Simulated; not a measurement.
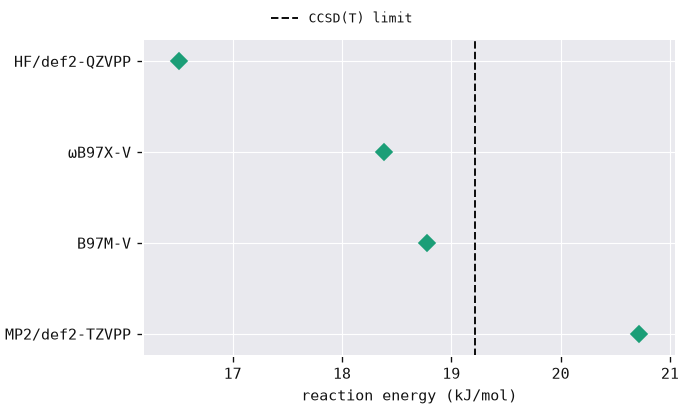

Electronic reaction energy of C₂H₅FSn (C[CH2][Sn][F]) [singlet] + MgHSCl ([SH][Mg][Cl]) → CH₃ClMgS (C[S][Mg][Cl]) + CH₃FSn ([CH3][Sn][F]) [singlet] (SMILES in brackets) at several levels (functionals in def2-TZVPP unless a basis is named), isolated molecules at PBE0-D4 triple-zeta geometries, minima by their frequencies, no zero-point or thermal terms. The line is frozen-core CCSD(T) at the basis limit (MP2 extrapolated from triple and quadruple zeta, plus CCSD(T) less MP2 in a smaller set). The distance of MP2/def2-TZVPP to the limit includes basis error. Core potentials past Kr.

Question: What range do the values span, the line included?

Answer: From 16.5 kJ/mol (HF/def2-QZVPP) to 20.7 kJ/mol (MP2/def2-TZVPP).

Question: Give the values.

Answer:
| level | kJ/mol | less CCSD(T) limit |
| --- | --- | --- |
| HF/def2-QZVPP | 16.5 | −2.7 |
| ωB97X-V | 18.4 | −0.8 |
| B97M-V | 18.8 | −0.4 |
| MP2/def2-TZVPP | 20.7 | 1.5 |
| CCSD(T) limit | 19.2 | 0.0 |

Known limits of this run: outer-core shells are correlated without core-valence functions, which makes the correlated values less sure; spin-orbit coupling is left out, and with Sn it can shift these values; one conformer of each flexible molecule.
